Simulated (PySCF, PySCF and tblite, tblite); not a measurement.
# C8H4N2: telling isomers apart by computed NMR, part 3 of 4

PySCF and tblite. Atoms count from 0. The steps go on from the part before.

## 18. GFN2-xTB relaxation, isomer E, conformer 1

The job: settings as JSON, then the geometry in Å.

```
{"job": {"xc": "GFN2-xTB", "basis": "xTB", "kind": "relax"}, "charge": 0, "multiplicity": 1}
N      3.861300    -0.124500    -0.198600
C      2.779300     0.325800    -0.126300
C      1.482600     0.857300    -0.013800
C      0.361200     0.116300    -0.020800
C      0.291500    -1.346000    -0.096800
C     -1.011800    -1.681600    -0.065500
C     -1.814400    -0.479200     0.051400
C     -1.005800     0.599400     0.090900
C     -1.423300     1.937700     0.196300
N     -1.753800     3.051000     0.288100
H      1.412800     1.940100     0.054800
H      1.123200    -2.027900    -0.187800
H     -1.413500    -2.681300    -0.098900
H     -2.889900    -0.487400     0.104800
```

Standard output:

```text
step      E/eV     max force
  0    -676.68134    3.102
  1    -676.40347    9.659
  2    -676.75731    0.814
  3    -676.76213    0.720
  4    -676.76492    0.877
  5    -676.76931    0.357
  6    -676.77193    0.137
  7    -676.77427    0.155
  8    -676.77480    0.080
  9    -676.77533    0.095
 10    -676.77571    0.117
 11    -676.77608    0.087
 12    -676.77640    0.057
 13    -676.77677    0.069
 14    -676.77716    0.092
 15    -676.77756    0.070
 16    -676.77793    0.056
 17    -676.77833    0.065
 18    -676.77879    0.065
 19    -676.77915    0.049
 20    -676.77932    0.035
 21    -676.77932    0.035
 22    -676.77936    0.045
 23    -676.77946    0.029
 24    -676.77950    0.019
 25    -676.77958    0.018
 26    -676.77960    0.025
 27    -676.77962    0.034
 28    -676.77965    0.017
 29    -676.77967    0.013
 30    -676.77968    0.010
 31    -676.77969    0.013
 32    -676.77971    0.017
 33    -676.77973    0.013
 34    -676.77974    0.009
 35    -676.77976    0.009
 36    -676.77977    0.011
 37    -676.77978    0.013
 38    -676.77980    0.013
 39    -676.77982    0.010
 40    -676.77984    0.013
 41    -676.77986    0.013
 42    -676.77987    0.011
 43    -676.77988    0.006
 44    -676.77989    0.006
 45    -676.77989    0.005
 46    -676.77990    0.005
 47    -676.77990    0.003
```

The energy fell by 0.099 eV, and the atoms moved 0.04 Å (root mean square).

## 19. Shieldings, isomer E, conformer 1: WP04/pcSseg-1 in methanol

The job: settings as JSON, then the geometry in Å.

```
{"job": {"xc": "WP04", "basis": "pcSseg-1", "solvent": "methanol", "kind": "nmr", "pop": false}, "charge": 0, "multiplicity": 1}
N      3.818746    -0.093540    -0.197107
C      2.760199     0.341694    -0.116060
C      1.466443     0.877509    -0.016701
C      0.363506     0.103233    -0.013004
C      0.280905    -1.347306    -0.103072
C     -1.019890    -1.699437    -0.061579
C     -1.838243    -0.508206     0.055979
C     -1.026246     0.580032     0.086625
C     -1.376687     1.929324     0.192036
N     -1.631973     3.045661     0.277887
H      1.396544     1.956203     0.056956
H      1.139532    -1.985842    -0.187172
H     -1.421878    -2.694575    -0.105963
H     -2.911637    -0.505221     0.109008
```

Standard output:

```text
coarse grid: 13296 points
cycle   1  E = -426.1147813009  dE =  1.708e+00  |g| = 7.937e-01  |ddm| = 4.193e+00
cycle   2  E = -425.6695702467  dE =  4.452e-01  |g| = 1.594e+00  |ddm| = 2.178e+00
cycle   3  E = -426.2342681474  dE = -5.647e-01  |g| = 2.970e-01  |ddm| = 1.559e+00
cycle   4  E = -426.2558758560  dE = -2.161e-02  |g| = 5.266e-02  |ddm| = 2.623e-01
cycle   5  E = -426.2561923347  dE = -3.165e-04  |g| = 3.924e-02  |ddm| = 7.395e-02
cycle   6  E = -426.2565718446  dE = -3.795e-04  |g| = 8.999e-03  |ddm| = 3.469e-02
cycle   7  E = -426.2565891625  dE = -1.732e-05  |g| = 2.714e-03  |ddm| = 7.397e-03
cycle   8  E = -426.2565905029  dE = -1.340e-06  |g| = 1.219e-03  |ddm| = 2.520e-03
final grid: 133136 points
cycle   9  E = -426.3453380769  dE = -6.064e-05  |g| = 6.732e-03  |ddm| = 7.593e-02
cycle  10  E = -426.3453275475  dE =  1.053e-05  |g| = 9.611e-03  |ddm| = 1.375e-02
cycle  11  E = -426.3453471575  dE = -1.961e-05  |g| = 3.615e-03  |ddm| = 8.593e-03
cycle  12  E = -426.3453499465  dE = -2.789e-06  |g| = 5.003e-04  |ddm| = 2.639e-03
cycle  13  E = -426.3453499892  dE = -4.270e-08  |g| = 2.671e-04  |ddm| = 5.994e-04
cycle  14  E = -426.3453500069  dE = -1.766e-08  |g| = 9.513e-05  |ddm| = 2.769e-04
cycle  15  E = -426.3453500091  dE = -2.207e-09  |g| = 2.217e-05  |ddm| = 8.140e-05
cycle  16  E = -426.3453500092  dE = -8.527e-11  |g| = 1.162e-05  |ddm| = 2.398e-05
converged SCF energy = -426.3453500092

GIAO shielding tensors (ppm)
atom      isotropic    diamagn.    paramagn.     s11        s22        s33       span
  0 N      -59.027     341.593    -400.619   -193.251   -190.767    206.939    400.190
  1 C       53.924     261.474    -207.550    -63.526    -62.595    287.893    351.419
  2 C       62.352     250.524    -188.172    -23.422     61.125    149.353    172.774
  3 C        4.051     255.793    -251.742   -102.701     -7.283    122.136    224.837
  4 C       39.808     249.929    -210.121    -61.534     42.238    138.721    200.255
  5 C       30.072     252.798    -222.726    -70.252     25.496    134.971    205.223
  6 C       11.203     247.368    -236.164    -99.740      1.989    131.360    231.099
  7 C       67.005     255.195    -188.190    -17.034     87.601    130.449    147.483
  8 C       55.557     261.009    -205.452    -62.033    -55.090    283.793    345.826
  9 N      -41.180     343.573    -384.752   -205.627   -137.521    219.608    425.235
 10 H       25.623      29.235      -3.612     21.683     26.135     29.050      7.367
 11 H       25.089      32.665      -7.576     23.356     24.096     27.817      4.462
 12 H       25.048      30.140      -5.091     24.003     24.074     27.067      3.064
 13 H       24.381      30.138      -5.757     21.533     23.825     27.786      6.253
```

Run time: 29 s. Hardware: 1 thread of Arm Neoverse V2, shared host.

This run: HOMO -8.40 eV, LUMO -5.55 eV; dipole 5.33 D.

## 20. Single-point energy, isomer E, conformer 1: B3LYP/def2-SVP in methanol

Changed since step 19:

```diff
@@ -1,2 +1,2 @@
-{"job": {"xc": "WP04", "basis": "pcSseg-1", "solvent": "methanol", "kind": "nmr", "pop": false}, "charge": 0, "multiplicity": 1}
+{"job": {"xc": "B3LYP", "basis": "def2-SVP", "solvent": "methanol", "kind": "sp"}, "charge": 0, "multiplicity": 1}
 N      3.818746    -0.093540    -0.197107
```

Standard output:

```text
coarse grid: 13296 points
cycle   1  E = -416.2326537549  dE =  1.749e+00  |g| = 5.438e-01  |ddm| = 5.242e+00
cycle   2  E = -416.0059529905  dE =  2.267e-01  |g| = 1.139e+00  |ddm| = 1.481e+00
cycle   3  E = -416.3024302409  dE = -2.965e-01  |g| = 1.069e-01  |ddm| = 9.272e-01
cycle   4  E = -416.3051462050  dE = -2.716e-03  |g| = 4.127e-02  |ddm| = 1.635e-01
cycle   5  E = -416.3054791009  dE = -3.329e-04  |g| = 2.114e-02  |ddm| = 6.504e-02
cycle   6  E = -416.3055917524  dE = -1.127e-04  |g| = 4.123e-03  |ddm| = 2.362e-02
cycle   7  E = -416.3055954333  dE = -3.681e-06  |g| = 1.279e-03  |ddm| = 4.339e-03
final grid: 133136 points
cycle   8  E = -416.3833891638  dE = -3.837e-05  |g| = 4.513e-03  |ddm| = 7.520e-02
cycle   9  E = -416.3833824470  dE =  6.717e-06  |g| = 7.059e-03  |ddm| = 1.279e-02
cycle  10  E = -416.3833939454  dE = -1.150e-05  |g| = 1.943e-03  |ddm| = 7.608e-03
cycle  11  E = -416.3833947922  dE = -8.468e-07  |g| = 2.703e-04  |ddm| = 1.693e-03
cycle  12  E = -416.3833948064  dE = -1.425e-08  |g| = 1.215e-04  |ddm| = 4.228e-04
cycle  13  E = -416.3833948099  dE = -3.446e-09  |g| = 3.930e-05  |ddm| = 1.491e-04
cycle  14  E = -416.3833948103  dE = -3.857e-10  |g| = 5.625e-06  |ddm| = 5.016e-05
converged SCF energy = -416.3833948103
```

Wall time 11 s (1 thread of Arm Neoverse V2, shared host).

Key values: HOMO -6.89 eV, LUMO -3.50 eV; dipole 4.82 D.

## 21. The ensemble, isomer E: properties at WP04/pcSseg-1 in methanol

The job: settings as JSON, then the geometry in Å.

```
{"job": {"study": "conf", "smiles": "N#C/C=C1\\C=CC=C1C#N", "search": {"seed": 5972, "n_embed": 45, "ff_keep": 10, "window": 2.5, "nmax": 3, "temps": [250, 298.15, 350], "t_ref": 298.15, "order": 0.001}, "level": {"nmr": {"xc": "WP04", "basis": "pcSseg-1", "solvent": "methanol"}, "sp": {"xc": "B3LYP", "basis": "def2-SVP", "solvent": "methanol"}}, "kind": "conf"}, "charge": 0, "multiplicity": 1}
N      3.818746    -0.093540    -0.197107
C      2.760199     0.341694    -0.116060
C      1.466443     0.877509    -0.016701
C      0.363506     0.103233    -0.013004
C      0.280905    -1.347306    -0.103072
C     -1.019890    -1.699437    -0.061579
C     -1.838243    -0.508206     0.055979
C     -1.026246     0.580032     0.086625
C     -1.376687     1.929324     0.192036
N     -1.631973     3.045661     0.277887
H      1.396544     1.956203     0.056956
H      1.139532    -1.985842    -0.187172
H     -1.421878    -2.694575    -0.105963
H     -2.911637    -0.505221     0.109008
```

Standard output:

```text
conformer  sym    E(xTB)   E(DFT)   G(298.15 K)  weight  dipole/D
    1     Cs      0.000    0.000    0.000   1.0000    4.825

mean shielding (ppm) by class
class atoms           250 K   298.15 K      350 K
  0 N  0            -59.027    -59.027    -59.027
  1 C  1             53.924     53.924     53.924
  2 C  2             62.352     62.352     62.352
  3 C  3              4.051      4.051      4.051
  4 C  4             39.808     39.808     39.808
  5 C  5             30.072     30.072     30.072
  6 C  6             11.203     11.203     11.203
  7 C  7             67.005     67.005     67.005
  8 C  8             55.557     55.557     55.557
  9 N  9             -41.18     -41.18     -41.18
 10 H  10            25.623     25.623     25.623
 11 H  11             25.09      25.09      25.09
 12 H  12            25.048     25.048     25.048
 13 H  13            24.381     24.381     24.381
```

The search (ETKDG and KDG, MMFF94s, GFN2-xTB) embedded 45 structures, kept 1 distinct ones after the force field and 1 after xTB; 1 was carried on (window 2.5 kcal/mol at the search's own energies). Energies: B3LYP/def2-SVP in methanol with D3(BJ).

Conformer by conformer (298 K):

| no. | group | mirror pair | ΔE xTB | ΔE DFT | ΔG | weight (%) | μ (D) | A, B, C (GHz) |
| --- | --- | --- | --- | --- | --- | --- | --- | --- |
| 1 | Cs | no | 0.00 | 0.00 | 0.00 | 100.0 | 4.83 | 2.15, 1.06, 0.71 |

Energies in kcal/mol. ΔG holds xTB vibrations and rotation, symmetry numbers and mirror pairs.

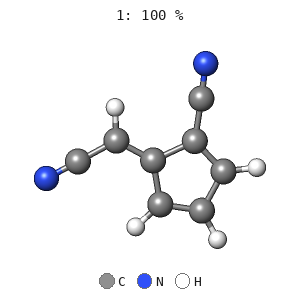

The one conformer.

Shifts against references run at the same level (1H TMS 31.98, 13C TMS 175.9 ppm of shielding), by class of atoms, at 298 K:

| atoms | environment | average |
| --- | --- | --- |
| C3 | fully substituted alkene carbon | 171.9 |
| C6 | alkene CH | 164.7 |
| C5 | alkene CH | 145.9 |
| C4 | alkene CH | 136.1 |
| C1 | nitrile carbon | 122.0 |
| C8 | nitrile carbon | 120.4 |
| C2 | alkene CH | 113.6 |
| C7 | fully substituted alkene carbon | 108.9 |
| H13 | hydrogen on an alkene CH | 7.60 |
| H12 | hydrogen on an alkene CH | 6.93 |
| H11 | hydrogen on an alkene CH | 6.89 |
| H10 | hydrogen on an alkene CH | 6.35 |
| N0 | nitrile nitrogen | -59.0 (σ) |
| N9 | nitrile nitrogen | -41.2 (σ) |

Effective distances for nuclear Overhauser effects, ⟨r⁻⁶⟩^(−1/6) over all pairs of two classes (Å): H11···H12 2.66; H12···H13 2.66; H10···H11 3.96.

## 22. Shieldings, isomer C, conformer 1: KT2/6-31G*

The job: settings as JSON, then the geometry in Å.

```
{"job": {"xc": "KT2", "basis": "6-31G*", "kind": "nmr", "pop": false}, "charge": 0, "multiplicity": 1}
C     -1.920901    -1.124798    -0.298025
C     -0.740010    -0.520639    -0.117624
C      0.561923    -1.147898     0.052685
C      1.494991    -0.167755     0.205911
C      2.886096    -0.332246     0.398682
N      4.019598    -0.459803     0.555748
C      0.833851     1.132232     0.140999
C     -0.495551     0.935499    -0.051061
C     -1.511769     1.904409    -0.172794
N     -2.357831     2.680002    -0.274483
H     -2.836469    -0.561058    -0.415109
H     -2.011260    -2.201826    -0.334614
H      0.729480    -2.213379     0.053237
H      1.347176     2.076786     0.234282
```

Standard output:

```text
coarse grid: 13296 points
cycle   1  E = -424.1277544826  dE =  1.602e+00  |g| = 5.941e-01  |ddm| = 4.769e+00
cycle   2  E = -423.5650232945  dE =  5.627e-01  |g| = 1.580e+00  |ddm| = 2.919e+00
cycle   3  E = -424.1907836910  dE = -6.258e-01  |g| = 3.273e-01  |ddm| = 2.270e+00
cycle   4  E = -424.2164708665  dE = -2.569e-02  |g| = 1.270e-01  |ddm| = 4.540e-01
cycle   5  E = -424.2203563151  dE = -3.885e-03  |g| = 5.707e-02  |ddm| = 1.912e-01
cycle   6  E = -424.2211802064  dE = -8.239e-04  |g| = 2.542e-02  |ddm| = 8.291e-02
cycle   7  E = -424.2213749311  dE = -1.947e-04  |g| = 8.043e-03  |ddm| = 3.818e-02
cycle   8  E = -424.2213927062  dE = -1.778e-05  |g| = 1.332e-03  |ddm| = 1.004e-02
cycle   9  E = -424.2213931071  dE = -4.009e-07  |g| = 5.390e-04  |ddm| = 1.967e-03
final grid: 133136 points
cycle  10  E = -424.0430548016  dE = -1.850e-04  |g| = 8.906e-03  |ddm| = 9.755e-02
cycle  11  E = -424.0430079055  dE =  4.690e-05  |g| = 1.595e-02  |ddm| = 2.592e-02
cycle  12  E = -424.0430574199  dE = -4.951e-05  |g| = 9.012e-03  |ddm| = 2.247e-02
cycle  13  E = -424.0430775312  dE = -2.011e-05  |g| = 1.256e-03  |ddm| = 9.843e-03
cycle  14  E = -424.0430779339  dE = -4.027e-07  |g| = 4.007e-04  |ddm| = 1.908e-03
cycle  15  E = -424.0430779719  dE = -3.799e-08  |g| = 1.940e-04  |ddm| = 5.903e-04
cycle  16  E = -424.0430779801  dE = -8.212e-09  |g| = 6.648e-05  |ddm| = 2.280e-04
cycle  17  E = -424.0430779814  dE = -1.238e-09  |g| = 1.557e-05  |ddm| = 8.737e-05
cycle  18  E = -424.0430779814  dE = -5.502e-11  |g| = 7.581e-06  |ddm| = 2.310e-05
converged SCF energy = -424.0430779814

GIAO shielding tensors (ppm)
atom      isotropic    diamagn.    paramagn.     s11        s22        s33       span
  0 C       71.794     265.324    -193.530     -2.689     42.894    175.177    177.867
  1 C       59.797     245.423    -185.626    -20.925     52.804    147.512    168.437
  2 C       73.343     259.834    -186.491     -8.432     74.151    154.311    162.743
  3 C       88.156     255.565    -167.409     21.485     92.651    150.333    128.848
  4 C       97.773     255.894    -158.122      2.703      8.255    282.359    279.656
  5 N       -5.610     345.194    -350.804   -130.163   -115.853    229.188    359.351
  6 C       65.458     257.519    -192.061    -16.284     65.156    147.503    163.787
  7 C       97.735     255.221    -157.486     30.300    111.666    151.239    120.939
  8 C       99.364     257.480    -158.117      7.653      8.730    281.708    274.056
  9 N       -2.931     346.723    -349.653   -146.262    -96.284    233.754    380.016
 10 H       25.845      31.395      -5.551     24.175     24.295     29.065      4.890
 11 H       26.100      30.593      -4.493     24.554     24.941     28.805      4.251
 12 H       25.898      29.791      -3.893     24.466     24.941     28.286      3.820
 13 H       25.605      28.803      -3.197     24.037     24.313     28.465      4.428
```

It took 28 s on 1 thread of Arm Neoverse V2, shared host.

Key values: HOMO -6.35 eV, LUMO -4.05 eV; dipole 3.70 D.

## 23. Single-point energy, isomer C, conformer 1: BHandHLYP/cc-pVDZ

Changed since step 22:

```diff
@@ -1,2 +1,2 @@
-{"job": {"xc": "KT2", "basis": "6-31G*", "kind": "nmr", "pop": false}, "charge": 0, "multiplicity": 1}
+{"job": {"xc": "BHandHLYP", "basis": "cc-pVDZ", "kind": "sp"}, "charge": 0, "multiplicity": 1}
 C     -1.920901    -1.124798    -0.298025
```

Standard output:

```text
coarse grid: 13296 points
cycle   1  E = -416.3200728730  dE =  2.256e+00  |g| = 6.197e-01  |ddm| = 8.123e+00
cycle   2  E = -416.1636316997  dE =  1.564e-01  |g| = 1.086e+00  |ddm| = 2.442e+00
cycle   3  E = -416.4331478116  dE = -2.695e-01  |g| = 5.147e-02  |ddm| = 1.543e+00
cycle   4  E = -416.4333149470  dE = -1.671e-04  |g| = 5.637e-02  |ddm| = 1.989e-01
cycle   5  E = -416.4341913352  dE = -8.764e-04  |g| = 8.265e-03  |ddm| = 9.050e-02
cycle   6  E = -416.4342061514  dE = -1.482e-05  |g| = 4.739e-03  |ddm| = 1.791e-02
cycle   7  E = -416.4342113209  dE = -5.170e-06  |g| = 1.468e-03  |ddm| = 7.764e-03
final grid: 133136 points
cycle   8  E = -416.4587827859  dE = -9.956e-06  |g| = 3.250e-03  |ddm| = 4.000e-02
cycle   9  E = -416.4587797696  dE =  3.016e-06  |g| = 5.055e-03  |ddm| = 1.167e-02
cycle  10  E = -416.4587855351  dE = -5.765e-06  |g| = 5.582e-04  |ddm| = 6.910e-03
cycle  11  E = -416.4587856083  dE = -7.319e-08  |g| = 1.568e-04  |ddm| = 1.123e-03
cycle  12  E = -416.4587856136  dE = -5.390e-09  |g| = 7.334e-05  |ddm| = 3.746e-04
cycle  13  E = -416.4587856151  dE = -1.456e-09  |g| = 2.232e-05  |ddm| = 1.423e-04
cycle  14  E = -416.4587856152  dE = -1.282e-10  |g| = 6.957e-06  |ddm| = 4.507e-05
converged SCF energy = -416.4587856152
```

It took 11 s on 1 thread of Arm Neoverse V2, shared host.

This run: HOMO -8.30 eV, LUMO -2.42 eV; dipole 3.84 D.

## 24. Averages, isomer C: properties at KT2/6-31G*

The job: settings as JSON, then the geometry in Å.

```
{"job": {"study": "conf", "smiles": "C=C1C=C(C#N)C=C1C#N", "search": {"seed": 5972, "n_embed": 45, "ff_keep": 10, "window": 2.5, "nmax": 3, "temps": [250, 298.15, 350], "t_ref": 298.15, "order": 0.001}, "level": {"nmr": {"xc": "KT2", "basis": "6-31G*"}, "sp": {"xc": "BHandHLYP", "basis": "cc-pVDZ"}, "alter": {"geometry": "GFN1-xTB"}, "change": "KT2/6-31G*; energies BHandHLYP/cc-pVDZ; GFN1-xTB geometries"}, "kind": "conf"}, "charge": 0, "multiplicity": 1}
C     -1.920901    -1.124798    -0.298025
C     -0.740010    -0.520639    -0.117624
C      0.561923    -1.147898     0.052685
C      1.494991    -0.167755     0.205911
C      2.886096    -0.332246     0.398682
N      4.019598    -0.459803     0.555748
C      0.833851     1.132232     0.140999
C     -0.495551     0.935499    -0.051061
C     -1.511769     1.904409    -0.172794
N     -2.357831     2.680002    -0.274483
H     -2.836469    -0.561058    -0.415109
H     -2.011260    -2.201826    -0.334614
H      0.729480    -2.213379     0.053237
H      1.347176     2.076786     0.234282
```

Standard output:

```text
conformer  sym    E(xTB)   E(DFT)   G(298.15 K)  weight  dipole/D
    1     Cs      0.000    0.000    0.000   1.0000    3.841

mean shielding (ppm) by class
class atoms           250 K   298.15 K      350 K
  0 C  0             71.794     71.794     71.794
  1 C  1             59.797     59.797     59.797
  2 C  2             73.344     73.344     73.344
  3 C  3             88.156     88.156     88.156
  4 C  4             97.772     97.772     97.772
  5 N  5              -5.61      -5.61      -5.61
  6 C  6             65.458     65.458     65.458
  7 C  7             97.735     97.735     97.735
  8 C  8             99.364     99.364     99.364
  9 N  9             -2.931     -2.931     -2.931
 10 H  10            25.845     25.845     25.845
 11 H  11              26.1       26.1       26.1
 12 H  12            25.898     25.898     25.898
 13 H  13            25.605     25.605     25.605
```

Against the first level, at 298 K (shieldings, ppm; largest changes first):

| atoms | WP04/pcSseg-1 in methanol | KT2/6-31G* | change |
| --- | --- | --- | --- |
| C2 | 21.9 | 73.3 | +51.4 |
| C0 | 23.0 | 71.8 | +48.8 |
| C6 | 18.5 | 65.5 | +46.9 |
| C8 | 55.6 | 99.4 | +43.8 |
| C4 | 55.1 | 97.8 | +42.7 |
| C1 | 20.6 | 59.8 | +39.2 |
| N9 | -40.1 | -2.9 | +37.2 |
| N5 | -40.6 | -5.6 | +34.9 |
| C7 | 65.5 | 97.7 | +32.2 |
| C3 | 57.0 | 88.2 | +31.2 |

Weights: from B3LYP/def2-SVP in methanol energies 1: 100 %; from BHandHLYP/cc-pVDZ energies 1: 100 % (with a dispersion term where the level has one and the same thermal terms, so they don't follow from the SCF energies alone).

(Continued in part 4 of 4.)
